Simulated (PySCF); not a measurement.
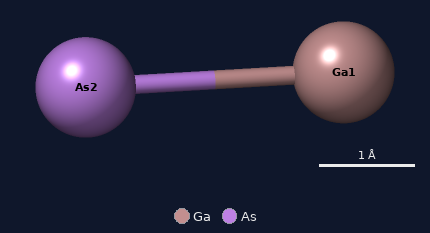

Figure 1. The input geometry (ball-and-stick view, seen at a tilt; atoms are numbered from 1 in the order of the input). Sticks mark near contacts. Bond lengths as drawn: As–Ga 2.74 Å.

**Single-point calculation, with input and output: GaAs (part 1 of 2)**

GaAs, multiplicity 3, computed with UHF/6-31g (PySCF 2.14.0).

The run did not end well.

Input:
```python
from pyscf import gto, scf

mol = gto.M(
    atom='Ga 0 0 0; As 0 0 2.737',
    basis='6-31g',
    charge=0,
    spin=2,
    verbose=4,
)
mf = scf.UHF(mol)
mf = mf.density_fit(auxbasis='def2-universal-jkfit')
mf.diis_space = 2
mf.kernel()
mf.analyze()
print('orbital energies (hartree):', [e[max(0, n-3):n+3].round(4) for e, n in zip(mf.mo_energy, mol.nelec)])
```

Hardware: 1 CPU thread, shared host.

Launched with:
```bash
OMP_NUM_THREADS=1 python input.py
```

Output:
```
PySCF version 2.14.0

[INPUT] verbose = 4
[INPUT] num. atoms = 2
[INPUT] num. electrons = 64
[INPUT] charge = 0
[INPUT] spin (= nelec alpha-beta = 2S) = 2
[INPUT] symmetry False subgroup None
[INPUT] Mole.unit = angstrom
[INPUT] Symbol           X                Y                Z      unit          X                Y                Z       unit  Magmom
[INPUT]  1 Ga     0.000000000000   0.000000000000   0.000000000000 AA    0.000000000000   0.000000000000   0.000000000000 Bohr   0.0
[INPUT]  2 As     0.000000000000   0.000000000000   2.737000000000 AA    0.000000000000   0.000000000000   5.172180402935 Bohr   0.0

nuclear repulsion = 197.788924651502
number of shells = 22
number of NR pGTOs = 180
number of NR cGTOs = 54
basis = 6-31g
ecp = {}

******** <class 'pyscf.df.df_jk.DFUHF'> ********
method = DFUHF
initial guess = minao
damping factor = 0
level_shift factor = 0
DIIS = <class 'pyscf.scf.diis.CDIIS'>
diis_start_cycle = 1
diis_space = 2
diis_damp = 0
SCF conv_tol = 1e-09
SCF conv_tol_grad = None
SCF max_cycles = 50
direct_scf = False
number electrons alpha = 33  beta = 31
Set gradient conv threshold to 3.16228e-05
******** <class 'pyscf.df.df.DF'> ********
auxbasis = def2-universal-jkfit
init E= -4155.12240363731
  alpha nocc = 33  HOMO = -0.170001927944471  LUMO = 0.00908288708114936

WARN: beta  nocc = 31  HOMO -0.189482644177197 >= LUMO -0.189482644177197

WARN: HOMO -0.170001927944471 >= LUMO -0.189482644177197

cycle= 1 E= -4156.70047630436  delta_E= -1.58  |g|= 0.202  |ddm|= 1.11
  alpha nocc = 33  HOMO = -0.225213616523594  LUMO = -0.000605561368832053
  beta  nocc = 31  HOMO = -0.194292380254284  LUMO = -0.0357278441657134
  HOMO = -0.194292380254  LUMO = -0.0357278441657  gap/eV = 4.31476
cycle= 2 E= -4156.73524636227  delta_E= -0.0348  |g|= 0.123  |ddm|= 0.581
  alpha nocc = 33  HOMO = -0.2706240981249  LUMO = 0.0153318480628131
  beta  nocc = 31  HOMO = -0.234920575626994  LUMO = -0.0230003826314378
  HOMO = -0.234920575627  LUMO = -0.0230003826314  gap/eV = 5.76664
cycle= 3 E= -4156.74513716332  delta_E= -0.00989  |g|= 0.0259  |ddm|= 0.187
  alpha nocc = 33  HOMO = -0.275090277657739  LUMO = 0.0194057786470943
  beta  nocc = 31  HOMO = -0.235815449306451  LUMO = -0.013204811327411
  HOMO = -0.235815449306  LUMO = -0.0132048113274  gap/eV = 6.05754
cycle= 4 E= -4156.74655829667  delta_E= -0.00142  |g|= 0.0135  |ddm|= 0.0745
  alpha nocc = 33  HOMO = -0.274968002694464  LUMO = 0.0189045877465261
  beta  nocc = 31  HOMO = -0.231459458764053  LUMO = -0.00916638011700033
  HOMO = -0.231459458764  LUMO = -0.009166380117  gap/eV = 6.04890
cycle= 5 E= -4156.74724134375  delta_E= -0.000683  |g|= 0.00862  |ddm|= 0.0536
  alpha nocc = 33  HOMO = -0.278034917542536  LUMO = 0.0187608515815159
  beta  nocc = 31  HOMO = -0.230223835534974  LUMO = -0.00819464397931879
  HOMO = -0.230223835535  LUMO = -0.00819464397932  gap/eV = 6.04172
cycle= 6 E= -4156.74758189173  delta_E= -0.000341  |g|= 0.00648  |ddm|= 0.0327
  alpha nocc = 33  HOMO = -0.27937966209457  LUMO = 0.0185707064123624
  beta  nocc = 31  HOMO = -0.228491140694894  LUMO = -0.007726763871255
  HOMO = -0.228491140695  LUMO = -0.00772676387125  gap/eV = 6.00730
cycle= 7 E= -4156.74777760919  delta_E= -0.000196  |g|= 0.00555  |ddm|= 0.0208
  alpha nocc = 33  HOMO = -0.281132370066548  LUMO = 0.0184038439935601
  beta  nocc = 31  HOMO = -0.227319406681967  LUMO = -0.00758333747046965
  HOMO = -0.227319406682  LUMO = -0.00758333747047  gap/eV = 5.97932
cycle= 8 E= -4156.74793833289  delta_E= -0.000161  |g|= 0.00504  |ddm|= 0.0184
  alpha nocc = 33  HOMO = -0.28319559868796  LUMO = 0.0182765245387748
  beta  nocc = 31  HOMO = -0.225898499533932  LUMO = -0.00743879683924594
  HOMO = -0.225898499534  LUMO = -0.00743879683925  gap/eV = 5.94459
cycle= 9 E= -4156.74811677538  delta_E= -0.000178  |g|= 0.00469  |ddm|= 0.0219
  alpha nocc = 33  HOMO = -0.285769968867673  LUMO = 0.0181259646127443
  beta  nocc = 31  HOMO = -0.224337037829381  LUMO = -0.00741215214978149
  HOMO = -0.224337037829  LUMO = -0.00741215214978  gap/eV = 5.90283
cycle= 10 E= -4156.74831650458  delta_E= -0.0002  |g|= 0.00442  |ddm|= 0.0263
  alpha nocc = 33  HOMO = -0.287684991839379  LUMO = 0.0180493182392882
  beta  nocc = 31  HOMO = -0.223233980761151  LUMO = -0.00741409435376724
  HOMO = -0.223233980761  LUMO = -0.00741409435377  gap/eV = 5.87276
cycle= 11 E= -4156.74845473221  delta_E= -0.000138  |g|= 0.00421  |ddm|= 0.0193
  alpha nocc = 33  HOMO = -0.289347759662414  LUMO = 0.0179783368817472
  beta  nocc = 31  HOMO = -0.222304612288534  LUMO = -0.00746376251866971
  HOMO = -0.222304612289  LUMO = -0.00746376251867  gap/eV = 5.84612
cycle= 12 E= -4156.74857296482  delta_E= -0.000118  |g|= 0.00409  |ddm|= 0.0171
  alpha nocc = 33  HOMO = -0.291027013936241  LUMO = 0.0179650542637102
  beta  nocc = 31  HOMO = -0.221452952758517  LUMO = -0.007501558315165
  HOMO = -0.221452952759  LUMO = -0.00750155831517  gap/eV = 5.82191
cycle= 13 E= -4156.74868559005  delta_E= -0.000113  |g|= 0.00398  |ddm|= 0.0168
  alpha nocc = 33  HOMO = -0.293361950282331  LUMO = 0.0179825277515935
  beta  nocc = 31  HOMO = -0.220330249753113  LUMO = -0.00758088991981911
  HOMO = -0.220330249753  LUMO = -0.00758088991982  gap/eV = 5.78920
cycle= 14 E= -4156.74883937863  delta_E= -0.000154  |g|= 0.0039  |ddm|= 0.0235
  alpha nocc = 33  HOMO = -0.295232625419586  LUMO = 0.0180235664628769
  beta  nocc = 31  HOMO = -0.219496180466371  LUMO = -0.00763513334431057
  HOMO = -0.219496180466  LUMO = -0.00763513334431  gap/eV = 5.76503
cycle= 15 E= -4156.7489559362  delta_E= -0.000117  |g|= 0.00381  |ddm|= 0.0183
  alpha nocc = 33  HOMO = -0.296965553289432  LUMO = 0.0180790247460507
  beta  nocc = 31  HOMO = -0.218736986211962  LUMO = -0.00770234582485431
  HOMO = -0.218736986212  LUMO = -0.00770234582485  gap/eV = 5.74255
cycle= 16 E= -4156.74906490695  delta_E= -0.000109  |g|= 0.00377  |ddm|= 0.0174
  alpha nocc = 33  HOMO = -0.298240659155532  LUMO = 0.0181389945645729
  beta  nocc = 31  HOMO = -0.218223356920504  LUMO = -0.00774527185018391
  HOMO = -0.218223356921  LUMO = -0.00774527185018  gap/eV = 5.72740
cycle= 17 E= -4156.7491416162  delta_E= -7.67e-05  |g|= 0.00373  |ddm|= 0.0124
  alpha nocc = 33  HOMO = -0.300311399791838  LUMO = 0.0182861301282906
  beta  nocc = 31  HOMO = -0.217439078998925  LUMO = -0.00782587648981256
  HOMO = -0.217439078999  LUMO = -0.00782587648981  gap/eV = 5.70387
cycle= 18 E= -4156.74926681675  delta_E= -0.000125  |g|= 0.00371  |ddm|= 0.0204
  alpha nocc = 33  HOMO = -0.301791473218281  LUMO = 0.0183953398605725
  beta  nocc = 31  HOMO = -0.21691209157867  LUMO = -0.00787927118712169
  HOMO = -0.216912091579  LUMO = -0.00787927118712  gap/eV = 5.68807
cycle= 19 E= -4156.74935287004  delta_E= -8.61e-05  |g|= 0.00368  |ddm|= 0.0141
  alpha nocc = 33  HOMO = -0.303859316859889  LUMO = 0.0186020064536181
  beta  nocc = 31  HOMO = -0.216222114378052  LUMO = -0.00796151289399269
  HOMO = -0.216222114378  LUMO = -0.00796151289399  gap/eV = 5.66706
cycle= 20 E= -4156.74947445967  delta_E= -0.000122  |g|= 0.00368  |ddm|= 0.02
  alpha nocc = 33  HOMO = -0.304527100053232  LUMO = 0.0186499949329484
  beta  nocc = 31  HOMO = -0.215995793867904  LUMO = -0.00798666273737915
  HOMO = -0.215995793868  LUMO = -0.00798666273738  gap/eV = 5.66022
cycle= 21 E= -4156.74951210784  delta_E= -3.76e-05  |g|= 0.00366  |ddm|= 0.00625
  alpha nocc = 33  HOMO = -0.306470547410977  LUMO = 0.0188902800696638
  beta  nocc = 31  HOMO = -0.215415279951889  LUMO = -0.00806514588574208
  HOMO = -0.215415279952  LUMO = -0.00806514588574  gap/eV = 5.64228
cycle= 22 E= -4156.74962446987  delta_E= -0.000112  |g|= 0.00366  |ddm|= 0.0186
  alpha nocc = 33  HOMO = -0.306963070495358  LUMO = 0.0189360149570721
  beta  nocc = 31  HOMO = -0.21526748227698  LUMO = -0.0080842094857527
  HOMO = -0.215267482277  LUMO = -0.00808420948575  gap/eV = 5.63774
cycle= 23 E= -4156.74965149713  delta_E= -2.7e-05  |g|= 0.00365  |ddm|= 0.00451
  alpha nocc = 33  HOMO = -0.308909763392202  LUMO = 0.0192116990742384
  beta  nocc = 31  HOMO = -0.21474087304298  LUMO = -0.00816355643181219
  HOMO = -0.214740873043  LUMO = -0.00816355643181  gap/eV = 5.62126
cycle= 24 E= -4156.74976224063  delta_E= -0.000111  |g|= 0.00365  |ddm|= 0.0185
  alpha nocc = 33  HOMO = -0.309694047311774  LUMO = 0.0193098409743691
  beta  nocc = 31  HOMO = -0.214533726898494  LUMO = -0.00819521179186477
  HOMO = -0.214533726898  LUMO = -0.00819521179186  gap/eV = 5.61476
cycle= 25 E= -4156.74980513255  delta_E= -4.29e-05  |g|= 0.00363  |ddm|= 0.00719
  alpha nocc = 33  HOMO = -0.312004664155821  LUMO = 0.0196918086184259
  beta  nocc = 31  HOMO = -0.213987537169645  LUMO = -0.0082911344701677
  HOMO = -0.21398753717  LUMO = -0.00829113447017  gap/eV = 5.59728
cycle= 26 E= -4156.74993427061  delta_E= -0.000129  |g|= 0.00362  |ddm|= 0.0217
  alpha nocc = 33  HOMO = -0.313659471389461  LUMO = 0.0199586557124709
  beta  nocc = 31  HOMO = -0.213621321721903  LUMO = -0.00835944657596229
  HOMO = -0.213621321722  LUMO = -0.00835944657596  gap/eV = 5.58546
cycle= 27 E= -4156.75002343414  delta_E= -8.92e-05  |g|= 0.00359  |ddm|= 0.0151
  alpha nocc = 33  HOMO = -0.316914747481241  LUMO = 0.0206221315731061
  beta  nocc = 31  HOMO = -0.213020962188836  LUMO = -0.00849781555439946
  HOMO = -0.213020962189  LUMO = -0.0084978155544  gap/eV = 5.56536
cycle= 28 E= -4156.75019957448  delta_E= -0.000176  |g|= 0.00355  |ddm|= 0.0301
  alpha nocc = 33  HOMO = -0.319863715963558  LUMO = 0.0212281673469126
  beta  nocc = 31  HOMO = -0.212539470394241  LUMO = -0.00862218045449423
  HOMO = -0.212539470394  LUMO = -0.00862218045449  gap/eV = 5.54887
cycle= 29 E= -4156.75035087616  delta_E= -0.000151  |g|= 0.00345  |ddm|= 0.0265
  alpha nocc = 33  HOMO = -0.323696628782212  LUMO = 0.0221745082589764
  beta  nocc = 31  HOMO = -0.212049857327516  LUMO = -0.00879198619344344
  HOMO = -0.212049857328  LUMO = -0.00879198619344  gap/eV = 5.53093
cycle= 30 E= -4156.75054408223  delta_E= -0.000193  |g|= 0.00333  |ddm|= 0.0351
  alpha nocc = 33  HOMO = -0.326571882198961  LUMO = 0.022835833743319
  beta  nocc = 31  HOMO = -0.211685091094289  LUMO = -0.00891737918638578
  HOMO = -0.211685091094  LUMO = -0.00891737918639  gap/eV = 5.51759
cycle= 31 E= -4156.75067726859  delta_E= -0.000133  |g|= 0.00313  |ddm|= 0.0256
  alpha nocc = 33  HOMO = -0.32826942969655  LUMO = 0.0234323172666024
  beta  nocc = 31  HOMO = -0.211436960365976  LUMO = -0.00903043239025525
  HOMO = -0.211436960366  LUMO = -0.00903043239026  gap/eV = 5.50776
cycle= 32 E= -4156.75078149624  delta_E= -0.000104  |g|= 0.00299  |ddm|= 0.0211
  alpha nocc = 33  HOMO = -0.328481182301008  LUMO = 0.0237837042023643
  beta  nocc = 31  HOMO = -0.211292732467698  LUMO = -0.00909474218137701
  HOMO = -0.211292732468  LUMO = -0.00909474218138  gap/eV = 5.50209
cycle= 33 E= -4156.75084012632  delta_E= -5.86e-05  |g|= 0.00283  |ddm|= 0.0126
  alpha nocc = 33  HOMO = -0.328733062505604  LUMO = 0.0242397607918865
  beta  nocc = 31  HOMO = -0.211194185037702  LUMO = -0.00917532059387123
  HOMO = -0.211194185038  LUMO = -0.00917532059387  gap/eV = 5.49721
cycle= 34 E= -4156.75090333262  delta_E= -6.32e-05  |g|= 0.0027  |ddm|= 0.0142
  alpha nocc = 33  HOMO = -0.328972219987461  LUMO = 0.0247340283058359
  beta  nocc = 31  HOMO = -0.21110114649255  LUMO = -0.00925084378311825
  HOMO = -0.211101146493  LUMO = -0.00925084378312  gap/eV = 5.49263
cycle= 35 E= -4156.75096562388  delta_E= -6.23e-05  |g|= 0.0025  |ddm|= 0.0149
  alpha nocc = 33  HOMO = -0.329260865567105  LUMO = 0.0253508613899931
  beta  nocc = 31  HOMO = -0.21103424903322  LUMO = -0.00935064922903983
  HOMO = -0.211034249033  LUMO = -0.00935064922904  gap/eV = 5.48809
cycle= 36 E= -4156.75103341178  delta_E= -6.78e-05  |g|= 0.0023  |ddm|= 0.0176
  alpha nocc = 33  HOMO = -0.329431237192412  LUMO = 0.0257768998180135
  beta  nocc = 31  HOMO = -0.210969003183161  LUMO = -0.00941109439961529
  HOMO = -0.210969003183  LUMO = -0.00941109439962  gap/eV = 5.48467
cycle= 37 E= -4156.75107687571  delta_E= -4.35e-05  |g|= 0.00209  |ddm|= 0.0125
  alpha nocc = 33  HOMO = -0.329580419793547  LUMO = 0.0261272530955985
  beta  nocc = 31  HOMO = -0.210943524970126  LUMO = -0.00947088785547434
  HOMO = -0.21094352497  LUMO = -0.00947088785547  gap/eV = 5.48235
cycle= 38 E= -4156.75110861129  delta_E= -3.17e-05  |g|= 0.00194  |ddm|= 0.00984
  alpha nocc = 33  HOMO = -0.329679493024467  LUMO = 0.0264148738070382
  beta  nocc = 31  HOMO = -0.21091881826202  LUMO = -0.00950981398994699
  HOMO = -0.210918818262  LUMO = -0.00950981398995  gap/eV = 5.48062
cycle= 39 E= -4156.75113224192  delta_E= -2.36e-05  |g|= 0.00178  |ddm|= 0.00796
  alpha nocc = 33  HOMO = -0.32981846848265  LUMO = 0.0267870891719837
  beta  nocc = 31  HOMO = -0.210915618661534  LUMO = -0.00956902906965063
  HOMO = -0.210915618662  LUMO = -0.00956902906965  gap/eV = 5.47892
cycle= 40 E= -4156.75115918121  delta_E= -2.69e-05  |g|= 0.00163  |ddm|= 0.00987
  alpha nocc = 33  HOMO = -0.329928743339386  LUMO = 0.027151522230715
  beta  nocc = 31  HOMO = -0.210904227963034  LUMO = -0.00961622960819941
  HOMO = -0.210904227963  LUMO = -0.0096162296082  gap/eV = 5.47733
cycle= 41 E= -4156.75118250268  delta_E= -2.33e-05  |g|= 0.00143  |ddm|= 0.0096
  alpha nocc = 33  HOMO = -0.330033047098508  LUMO = 0.0274529618912265
  beta  nocc = 31  HOMO = -0.210910406392315  LUMO = -0.00966534680588804
  HOMO = -0.210910406392  LUMO = -0.00966534680589  gap/eV = 5.47616
cycle= 42 E= -4156.75119951182  delta_E= -1.7e-05  |g|= 0.0013  |ddm|= 0.00785
  alpha nocc = 33  HOMO = -0.330081917899222  LUMO = 0.0276441419876226
  beta  nocc = 31  HOMO = -0.210903331562992  LUMO = -0.00968868330421868
  HOMO = -0.210903331563  LUMO = -0.00968868330422  gap/eV = 5.47533
cycle= 43 E= -4156.75120929578  delta_E= -9.78e-06  |g|= 0.00116  |ddm|= 0.00504
```

The PySCF run behind this (2 atoms in its input) lasted 1.7 s of wall time on one thread of Intel Xeon 6975P-C. The machine was shared, so the time is rough.
